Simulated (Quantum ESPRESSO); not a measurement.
# Band extrema and thermoelectric coefficients of ZnH2 (invented, CdI2 type), part 4 of 6

How do electrons and holes move in ZnH2 (invented, CdI2 type)? Find the band edges, their curvature and the transport coefficients against doping.

Quantum ESPRESSO 7.5; DFT PBEsol, scalar-relativistic, plane waves, GBRV ultrasoft pseudopotentials.

So far, gap on the ground-state mesh (eV): step 2 (a first look on a coarse mesh) 1.67; step 3 (relaxation) 1.72. The relaxed cell has a = 2.739, c = 4.262 Å (conventional setting).

## (5) Bands over the whole zone

Transport needs the bands over the whole zone. They are solved at fixed density on 18×18×10 points, with empty bands.

Input file nscf.in:

```
 &control
  verbosity = 'high'
    calculation='nscf',
    prefix='x',
    outdir='./tmp',
    pseudo_dir='./pseudo',
 /
 &system
  nbnd = 20
    ibrav=0,
    nat=3,
    ntyp=2,
    ecutwfc=45.0,
    ecutrho=270.0,
    occupations='fixed',
 /
 &electrons
  diago_full_acc = .true.
  diago_thr_init = 1.0d-9
    conv_thr=1.0d-12,
    mixing_beta=0.7,
    electron_maxstep=100,
 /
ATOMIC_SPECIES
 Zn     65.3800  Zn.upf
 H       1.0080  H.upf
CELL_PARAMETERS angstrom
     2.738822205    0.000000000    0.000000000
    -1.369411103    2.371889606    0.000000000
     0.000000000    0.000000000    4.262202540
ATOMIC_POSITIONS crystal
 Zn     0.000000000   0.000000000   0.000000000
 H      0.333333333   0.666666667   0.231082418
 H      0.666666667   0.333333333   0.768917582
K_POINTS automatic
 18 18 10 0 0 0
```

On the command line:

```console
$ OMP_NUM_THREADS=1 mpirun -n 4 pw.x -nk 4 -in nscf.in > nscf.out
```

What it wrote:

```text
[banner, memory and clock lines left out]
Program PWSCF v.7.5

     Atomic positions and unit cell read from directory:
     ./tmp/x.save/

     Message from routine setup:
     using ibrav=0 with symmetry is DISCOURAGED, use correct ibrav instead

     G-vector sticks info

     bravais-lattice index     =            0
     lattice parameter (alat)  =       5.1756  a.u.
     unit-cell volume          =     186.8482 (a.u.)^3
     number of atoms/cell      =            3
     number of atomic types    =            2
     number of electrons       =        22.00
     number of Kohn-Sham states=           20
     kinetic-energy cutoff     =      45.0000  Ry
     charge density cutoff     =     270.0000  Ry
     Exchange-correlation= SLA  PW   PSX  PSC
                           (   1   4  10   8   0   0   0)

     celldm(1)=   5.175624  celldm(2)=   0.000000  celldm(3)=   0.000000
     celldm(4)=   0.000000  celldm(5)=   0.000000  celldm(6)=   0.000000

     crystal axes: (cart. coord. in units of alat)
               a(1) = (   1.000000   0.000000   0.000000 )
               a(2) = (  -0.500000   0.866025   0.000000 )
               a(3) = (   0.000000   0.000000   1.556217 )

     reciprocal axes: (cart. coord. in units 2 pi/alat)
               b(1) = (  1.000000  0.577350 -0.000000 )
               b(2) = (  0.000000  1.154701  0.000000 )
               b(3) = (  0.000000 -0.000000  0.642584 )

     PseudoPot. # 1 for Zn read from file:
     ./pseudo/Zn.upf
     Pseudo is Ultrasoft, Zval = 20.0
     Using radial grid of  943 points,  6 beta functions with:
                l(1) =   0
                l(2) =   0
                l(3) =   1
                l(4) =   1
                l(5) =   2
                l(6) =   2
     Q(r) pseudized with  8 coefficients,  rinner =    1.100   1.100   1.100
                                                       1.100   1.100

     PseudoPot. # 2 for H  read from file:
     ./pseudo/H.upf
     Pseudo is Ultrasoft, Zval =  1.0
     Using radial grid of  615 points,  2 beta functions with:
                l(1) =   0
                l(2) =   0
     Q(r) pseudized with  8 coefficients,  rinner =    0.700

     atomic species   valence    mass     pseudopotential
     Zn               20.00    65.38000     Zn( 1.00)
     H                 1.00     1.00800     H ( 1.00)

     12 Sym. Ops., with inversion, found

   Cartesian axes

     site n.     atom                  positions (alat units)
         1        Zn     tau(   1) = (   0.0000000   0.0000000   0.0000000  )
         2        H      tau(   2) = (  -0.0000000   0.5773503   0.3596145  )
         3        H      tau(   3) = (   0.5000000   0.2886751   1.1966029  )

   Crystallographic axes

     site n.     atom                  positions (cryst. coord.)
         1        Zn     tau(   1) = (  0.0000000  0.0000000  0.0000000  )
         2        H      tau(   2) = (  0.3333333  0.6666667  0.2310824  )
         3        H      tau(   3) = (  0.6666667  0.3333333  0.7689176  )

     number of k points=   330
                       cart. coord. in units 2pi/alat
        k(    1) = (   0.0000000   0.0000000   0.0000000), wk =   0.0006173
        k(    2) = (   0.0000000   0.0000000   0.0642584), wk =   0.0012346
        k(    3) = (   0.0000000   0.0000000   0.1285168), wk =   0.0012346
        k(    4) = (   0.0000000   0.0000000   0.1927751), wk =   0.0012346
        k(    5) = (   0.0000000   0.0000000   0.2570335), wk =   0.0012346
        k(    6) = (   0.0000000   0.0000000  -0.3212919), wk =   0.0006173
        [...]

                       cryst. coord.
        k(    1) = (   0.0000000   0.0000000   0.0000000), wk =   0.0006173
        k(    2) = (   0.0000000   0.0000000   0.1000000), wk =   0.0012346
        k(    3) = (   0.0000000   0.0000000   0.2000000), wk =   0.0012346
        k(    4) = (   0.0000000   0.0000000   0.3000000), wk =   0.0012346
        k(    5) = (   0.0000000   0.0000000   0.4000000), wk =   0.0012346
        k(    6) = (   0.0000000   0.0000000  -0.5000000), wk =   0.0006173
        [...]

     Dense  grid:    14053 G-vectors     FFT dimensions: (  27,  27,  45)

     Smooth grid:     7571 G-vectors     FFT dimensions: (  24,  24,  36)

     Dynamical RAM for                 wfc:       0.29 MB

     Dynamical RAM for     wfc (w. buffer):       0.29 MB

     Dynamical RAM for           str. fact:       0.43 MB

     Dynamical RAM for           local pot:       0.00 MB

     Dynamical RAM for          nlocal pot:       0.32 MB

     Dynamical RAM for                qrad:       2.64 MB

     Dynamical RAM for          rho,v,vnew:       1.39 MB

     Dynamical RAM for           G-vectors:       0.86 MB

     Dynamical RAM for          h,s,v(r/c):       0.07 MB

     Dynamical RAM for          <psi|beta>:       0.01 MB

     Dynamical RAM for                 psi:       0.58 MB

     Dynamical RAM for                hpsi:       0.58 MB

     Dynamical RAM for                spsi:       0.58 MB

     Dynamical RAM for      wfcinit/wfcrot:       0.59 MB

     Dynamical RAM for           addusdens:      10.24 MB

     The potential is recalculated from file :
     ./tmp/x.save/charge-density

     Starting wfcs are   15 randomized atomic wfcs +    5 random wfcs

     Band Structure Calculation
     Davidson diagonalization with overlap

     Computing kpt #:     1  of    83 on this pool

     Computing kpt #:     2  of    83 on this pool

     Computing kpt #:     3  of    83 on this pool

     Computing kpt #:     4  of    83 on this pool

     Computing kpt #:     5  of    83 on this pool

     Computing kpt #:     6  of    83 on this pool

     Computing kpt #:     7  of    83 on this pool

     Computing kpt #:     8  of    83 on this pool

     Computing kpt #:     9  of    83 on this pool

     Computing kpt #:    10  of    83 on this pool

     Computing kpt #:    11  of    83 on this pool

     Computing kpt #:    12  of    83 on this pool

     Computing kpt #:    13  of    83 on this pool

     Computing kpt #:    14  of    83 on this pool

     Computing kpt #:    15  of    83 on this pool

     Computing kpt #:    16  of    83 on this pool

[...]
Computing kpt #:    76  of    83 on this pool

     Computing kpt #:    77  of    83 on this pool

     Computing kpt #:    78  of    83 on this pool

     Computing kpt #:    79  of    83 on this pool

     Computing kpt #:    80  of    83 on this pool

     Computing kpt #:    81  of    83 on this pool

     Computing kpt #:    82  of    83 on this pool

     Computing kpt #:    83  of    83 on this pool

     ethr =  1.00E-09,  avg # of iterations = 18.6

     End of band structure calculation

          k = 0.0000 0.0000 0.0000 (   965 PWs)   bands (ev):

  -119.3555 -73.6848 -73.6707 -73.6707  -4.3390  -0.8655  -0.8425  -0.8425
    -0.3763  -0.3763   2.5305   9.8202  19.5466  20.8948  23.3785  23.3785
    25.4044  25.4044  29.9430  30.5436

          k = 0.0000 0.0000 0.0643 (   965 PWs)   bands (ev):

  -119.3555 -73.6848 -73.6707 -73.6707  -4.3010  -0.8539  -0.8424  -0.8424
    -0.3767  -0.3767   2.3101  10.1983  19.5409  20.7973  23.4187  23.4187
    25.4532  25.4532  28.4207  30.7424

          k = 0.0000 0.0000 0.1285 (   959 PWs)   bands (ev):

  -119.3555 -73.6847 -73.6707 -73.6707  -4.1966  -0.8422  -0.8422  -0.8166
    -0.3774  -0.3774   1.7769  11.2051  19.4047  20.5928  23.5281  23.5281
    25.5927  25.5927  26.5432  29.9444

          k = 0.0000 0.0000 0.1928 (   965 PWs)   bands (ev):

  -119.3555 -73.6847 -73.6707 -73.6707  -4.0560  -0.8420  -0.8420  -0.7469
    -0.3783  -0.3783   1.1604  12.6119  18.7766  20.5602  23.6736  23.6736
    24.9119  25.7965  25.7965  29.3013

     [... levels at further points cut ...]
          k =-0.2778 0.5453-0.2570 (   948 PWs)   bands (ev):

  -119.3535 -73.6869 -73.6831 -73.6822  -1.5489  -1.2449  -0.8637  -0.6779
    -0.4104   3.5934   4.9834   8.4241  10.5441  11.6323  12.8064  22.0536
    23.3596  25.7558  27.0701  28.5726

     highest occupied, lowest unoccupied level (ev):     5.8026    7.5273

     XML data file, pseudopotentials, collected wavefunctions
```

Wall time 11 s (4 MPI ranks of Intel Xeon Platinum 8375C at 2.90GHz (Ice Lake), shared host); peak memory 0.08 GiB.

This step gave:

```
gap on the band mesh : 1.725 eV
```

## (6) Bands along a path

The levels are followed along a path through the zone.

A path through the symmetry points, for the eye.

bands.in, as its differences from nscf.in of step 5:

```diff
@@ -2,3 +2,3 @@
   verbosity = 'high'
-    calculation='nscf',
+    calculation='bands',
     prefix='x',
@@ -34,3 +34,12 @@
  H      0.666666667   0.333333333   0.768917582
-K_POINTS automatic
- 18 18 10 0 0 0
+K_POINTS crystal
+ 75
+   0.000000000  0.000000000  0.000000000 1
+   0.062500000  0.000000000  0.000000000 1
+   0.125000000  0.000000000  0.000000000 1
+   0.187500000  0.000000000  0.000000000 1
+   0.250000000  0.000000000  0.000000000 1
+   0.312500000  0.000000000  0.000000000 1
+   0.375000000  0.000000000  0.000000000 1
+   0.437500000  0.000000000  0.000000000 1
+      [... 67 more points cut here ...]
```

On the command line:

```console
$ OMP_NUM_THREADS=1 mpirun -n 4 pw.x -nk 4 -in bands.in > bands.out
```

What it wrote:

```text
[banner, memory and clock lines left out]
Program PWSCF v.7.5

     Atomic positions and unit cell read from directory:
     ./tmp/x.save/

     Message from routine setup:
     using ibrav=0 with symmetry is DISCOURAGED, use correct ibrav instead

     G-vector sticks info

     bravais-lattice index     =            0
     lattice parameter (alat)  =       5.1756  a.u.
     unit-cell volume          =     186.8482 (a.u.)^3
     number of atoms/cell      =            3
     number of atomic types    =            2
     number of electrons       =        22.00
     number of Kohn-Sham states=           20
     kinetic-energy cutoff     =      45.0000  Ry
     charge density cutoff     =     270.0000  Ry
     Exchange-correlation= SLA  PW   PSX  PSC
                           (   1   4  10   8   0   0   0)

     celldm(1)=   5.175624  celldm(2)=   0.000000  celldm(3)=   0.000000
     celldm(4)=   0.000000  celldm(5)=   0.000000  celldm(6)=   0.000000

     crystal axes: (cart. coord. in units of alat)
               a(1) = (   1.000000   0.000000   0.000000 )
               a(2) = (  -0.500000   0.866025   0.000000 )
               a(3) = (   0.000000   0.000000   1.556217 )

     reciprocal axes: (cart. coord. in units 2 pi/alat)
               b(1) = (  1.000000  0.577350 -0.000000 )
               b(2) = (  0.000000  1.154701  0.000000 )
               b(3) = (  0.000000 -0.000000  0.642584 )

     PseudoPot. # 1 for Zn read from file:
     ./pseudo/Zn.upf
     Pseudo is Ultrasoft, Zval = 20.0
     Using radial grid of  943 points,  6 beta functions with:
                l(1) =   0
                l(2) =   0
                l(3) =   1
                l(4) =   1
                l(5) =   2
                l(6) =   2
     Q(r) pseudized with  8 coefficients,  rinner =    1.100   1.100   1.100
                                                       1.100   1.100

     PseudoPot. # 2 for H  read from file:
     ./pseudo/H.upf
     Pseudo is Ultrasoft, Zval =  1.0
     Using radial grid of  615 points,  2 beta functions with:
                l(1) =   0
                l(2) =   0
     Q(r) pseudized with  8 coefficients,  rinner =    0.700

     atomic species   valence    mass     pseudopotential
     Zn               20.00    65.38000     Zn( 1.00)
     H                 1.00     1.00800     H ( 1.00)

     12 Sym. Ops., with inversion, found

   Cartesian axes

     site n.     atom                  positions (alat units)
         1        Zn     tau(   1) = (   0.0000000   0.0000000   0.0000000  )
         2        H      tau(   2) = (  -0.0000000   0.5773503   0.3596145  )
         3        H      tau(   3) = (   0.5000000   0.2886751   1.1966029  )

   Crystallographic axes

     site n.     atom                  positions (cryst. coord.)
         1        Zn     tau(   1) = (  0.0000000  0.0000000  0.0000000  )
         2        H      tau(   2) = (  0.3333333  0.6666667  0.2310824  )
         3        H      tau(   3) = (  0.6666667  0.3333333  0.7689176  )

     number of k points=    75
                       cart. coord. in units 2pi/alat
        k(    1) = (   0.0000000   0.0000000   0.0000000), wk =   0.0266667
        k(    2) = (   0.0625000   0.0360844   0.0000000), wk =   0.0266667
        k(    3) = (   0.1250000   0.0721688   0.0000000), wk =   0.0266667
        k(    4) = (   0.1875000   0.1082532   0.0000000), wk =   0.0266667
        k(    5) = (   0.2500000   0.1443376   0.0000000), wk =   0.0266667
        k(    6) = (   0.3125000   0.1804220   0.0000000), wk =   0.0266667
        [...]

                       cryst. coord.
        k(    1) = (   0.0000000   0.0000000   0.0000000), wk =   0.0266667
        k(    2) = (   0.0625000   0.0000000   0.0000000), wk =   0.0266667
        k(    3) = (   0.1250000   0.0000000   0.0000000), wk =   0.0266667
        k(    4) = (   0.1875000   0.0000000   0.0000000), wk =   0.0266667
        k(    5) = (   0.2500000   0.0000000   0.0000000), wk =   0.0266667
        k(    6) = (   0.3125000   0.0000000   0.0000000), wk =   0.0266667
        [...]

     Dense  grid:    14053 G-vectors     FFT dimensions: (  27,  27,  45)

     Smooth grid:     7571 G-vectors     FFT dimensions: (  24,  24,  36)

     Dynamical RAM for                 wfc:       0.29 MB

     Dynamical RAM for     wfc (w. buffer):       0.29 MB

     Dynamical RAM for           str. fact:       0.43 MB

     Dynamical RAM for           local pot:       0.00 MB

     Dynamical RAM for          nlocal pot:       0.32 MB

     Dynamical RAM for                qrad:       2.64 MB

     Dynamical RAM for          rho,v,vnew:       1.39 MB

     Dynamical RAM for           G-vectors:       0.86 MB

     Dynamical RAM for          h,s,v(r/c):       0.07 MB

     Dynamical RAM for          <psi|beta>:       0.01 MB

     Dynamical RAM for                 psi:       0.58 MB

     Dynamical RAM for                hpsi:       0.58 MB

     Dynamical RAM for                spsi:       0.58 MB

     Dynamical RAM for      wfcinit/wfcrot:       0.59 MB

     Dynamical RAM for           addusdens:      10.24 MB

     The potential is recalculated from file :
     ./tmp/x.save/charge-density

     Starting wfcs are   15 randomized atomic wfcs +    5 random wfcs

     Band Structure Calculation
     Davidson diagonalization with overlap

     Computing kpt #:     1  of    19 on this pool

     Computing kpt #:     2  of    19 on this pool

     Computing kpt #:     3  of    19 on this pool

     Computing kpt #:     4  of    19 on this pool

     Computing kpt #:     5  of    19 on this pool

     Computing kpt #:     6  of    19 on this pool

     Computing kpt #:     7  of    19 on this pool

     Computing kpt #:     8  of    19 on this pool

     Computing kpt #:     9  of    19 on this pool

     Computing kpt #:    10  of    19 on this pool

     Computing kpt #:    11  of    19 on this pool

     Computing kpt #:    12  of    19 on this pool

     Computing kpt #:    13  of    19 on this pool

     Computing kpt #:    14  of    19 on this pool

     Computing kpt #:    15  of    19 on this pool

     Computing kpt #:    16  of    19 on this pool

     Computing kpt #:    17  of    19 on this pool

     Computing kpt #:    18  of    19 on this pool

     Computing kpt #:    19  of    19 on this pool

     ethr =  1.00E-09,  avg # of iterations = 20.0

     End of band structure calculation

          k = 0.0000 0.0000 0.0000 (   965 PWs)   bands (ev):

  -119.3555 -73.6848 -73.6707 -73.6707  -4.3390  -0.8655  -0.8425  -0.8425
    -0.3763  -0.3763   2.5305   9.8202  19.5466  20.8948  23.3785  23.3785
    25.4044  25.4044  29.9430  30.5436

          k = 0.0625 0.0361 0.0000 (   965 PWs)   bands (ev):

  -119.3554 -73.6847 -73.6715 -73.6709  -4.2354  -0.8736  -0.8492  -0.8177
    -0.4390  -0.3808   2.6935   9.9038  18.9586  20.0985  22.4577  22.9370
    26.4538  26.7584  29.4970  30.1408

          k = 0.1250 0.0722 0.0000 (   963 PWs)   bands (ev):

  -119.3552 -73.6845 -73.6737 -73.6714  -3.9286  -0.9664  -0.8044  -0.7465
    -0.5767  -0.3933   3.1351  10.1557  17.1274  18.8814  21.0888  22.6194
    26.9951  28.0832  28.9875  29.7975

          k = 0.1875 0.1083 0.0000 (   959 PWs)   bands (ev):

  -119.3549 -73.6841 -73.6770 -73.6723  -3.4351  -1.1045  -0.7531  -0.6956
    -0.6387  -0.4111   3.7651  10.5780  14.8228  17.7298  19.8169  22.1292
    25.1468  27.2880  28.6625  30.3409

     [... levels at further points cut ...]
          k = 0.3333 0.5774 0.0000 (   954 PWs)   bands (ev):

  -119.3535 -73.6852 -73.6852 -73.6822  -1.3971  -1.3971  -0.7588  -0.7588
    -0.4523   4.1535   4.1535   7.5273  13.3772  13.3772  14.3234  17.8408
    17.8408  19.8930  32.1709  32.1709

     XML data file, pseudopotentials, collected wavefunctions
```

Elapsed: 4 s, on 4 MPI ranks; peak memory 0.08 GiB.

Electronic bands along the path, in eV, zero at the Fermi or highest occupied level of the dense run; v1 is the highest filled band, c1 the lowest empty one:

| point | v2 | v1 | c1 | c2 | c3 | c4 |
| --- | --- | --- | --- | --- | --- | --- |
| Γ | -6.18 | -3.27 | 4.02 | 13.74 | 15.09 | 17.58 |
| M | -4.65 | -1.39 | 4.31 | 5.40 | 9.27 | 10.82 |
| K | -1.65 | -1.65 | 1.73 | 7.58 | 7.58 | 8.52 |
| Γ | -6.18 | -3.27 | 4.02 | 13.74 | 15.09 | 17.58 |
| A | -6.18 | -5.37 | 9.86 | 10.46 | 15.02 | 17.60 |
| L | -4.24 | -1.02 | 2.76 | 2.99 | 11.29 | 12.44 |
| H | -1.34 | -1.34 | 2.49 | 5.45 | 5.45 | 5.67 |
| A | -6.18 | -5.37 | 9.86 | 10.46 | 15.02 | 17.60 |
| jump to L | -4.24 | -1.02 | 2.76 | 2.99 | 11.29 | 12.44 |
| M | -4.65 | -1.39 | 4.31 | 5.40 | 9.27 | 10.82 |
| jump to H | -1.34 | -1.34 | 2.49 | 5.45 | 5.45 | 5.67 |
| K | -1.65 | -1.65 | 1.73 | 7.58 | 7.58 | 8.52 |

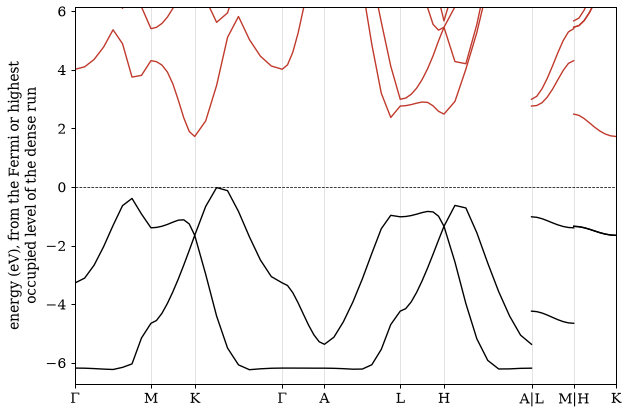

Electronic bands along the path; lines of filled and empty bands in two colours.

On this path the gap is indirect, 1.74 eV, with the valence top between K and Γ and the conduction bottom at K. The least direct gap is 2.92 eV.

(Continued in part 5 of 6.)

[Launcher and loader lines and one remark on files are left out of these logs.]

[Logs are printed without paths, hosts, clocks, repeated set-up lines and the standing remarks that a program may print on its own settings, such as how far it seeks lower states.]

[Hosts, paths, dates, database ids (printed as entryN), source tags and the programs' standing remarks are cut or masked in the printed files.]
